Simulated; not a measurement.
The calculation's input:

```
crystal:
  periodic: [false, false, false]
  atoms:
    - { symbol: C, position_ang: [-1.0684, -0.9022, 0.8324] }
    - { symbol: B, position_ang: [0.4095, -0.4883, 0.6181] }
    - { symbol: Cl, position_ang: [1.6916, -1.4114, 1.5112] }
    - { symbol: Si, position_ang: [0.9854, 0.9632, -0.59] }
    - { symbol: O, position_ang: [0.3663, 0.5822, -2.1898] }
    - { symbol: H, position_ang: [-1.664, 0.0411, 1.2103] }
    - { symbol: H, position_ang: [-1.5287, -1.1591, -0.1481] }
    - { symbol: H, position_ang: [-1.1729, -1.6779, 1.5352] }
    - { symbol: H, position_ang: [2.3784, 1.1145, -0.5529] }
    - { symbol: H, position_ang: [0.2997, 2.209, -0.1045] }
    - { symbol: H, position_ang: [-0.6315, 0.6718, -2.1014] }
basis:
  gaussian: { orbitals: def2-SVP }
hamiltonian:
  xc: pbe0
  dispersion: d4
relax:
  f_tol: 0.015
  max_steps: 40
output:
  orbitals: {}
```

Launched as:

```sh
dft run input.yaml --threads 2 --pin off --max-ram 3072MiB --backend cpu --events-out ev --progress --plain --runs-dir out
```

The fields are those of the run's last geometry, not of the input's.

Method: RKS PBE0-D4/def2-SVP.

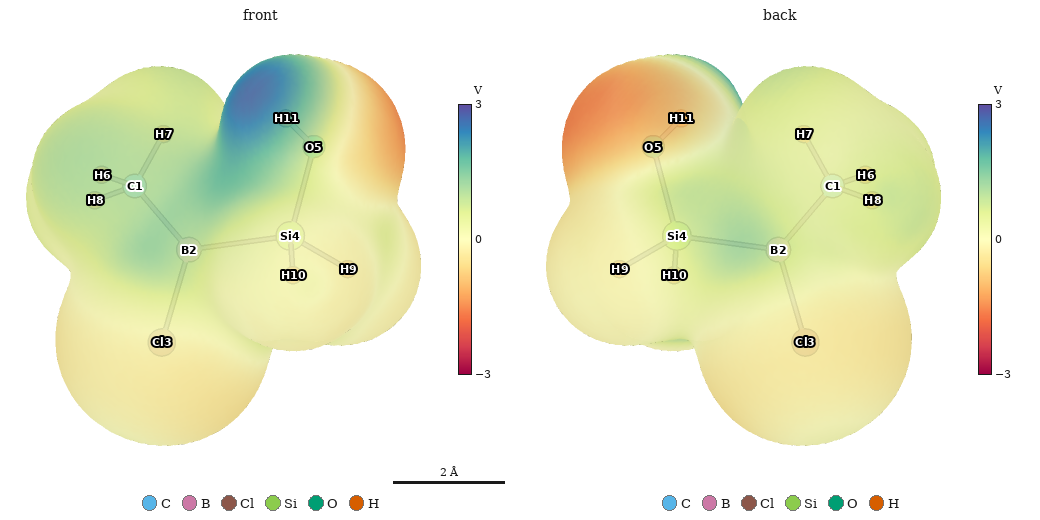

CH₆BClOSi. The electrostatic potential painted on the density surface at 0.002 e/bohr³, seen from the front and from behind; red is negative and blue positive.

Where is the surface potential most negative and most positive?

The most negative region (about −1.5 V) lies over O5, the most positive (about +2.6 V) over H11. O5 is a likely acceptor of a hydrogen bond.

Time and hardware: the PBE0-D4/def2-SVP relaxation behind this (11 atoms in its input) took 43 s of wall time on 2 threads of Intel Xeon Platinum 8488C (Sapphire Rapids), with a peak memory of 0.27 GiB. The host was shared, and the program was a development build.
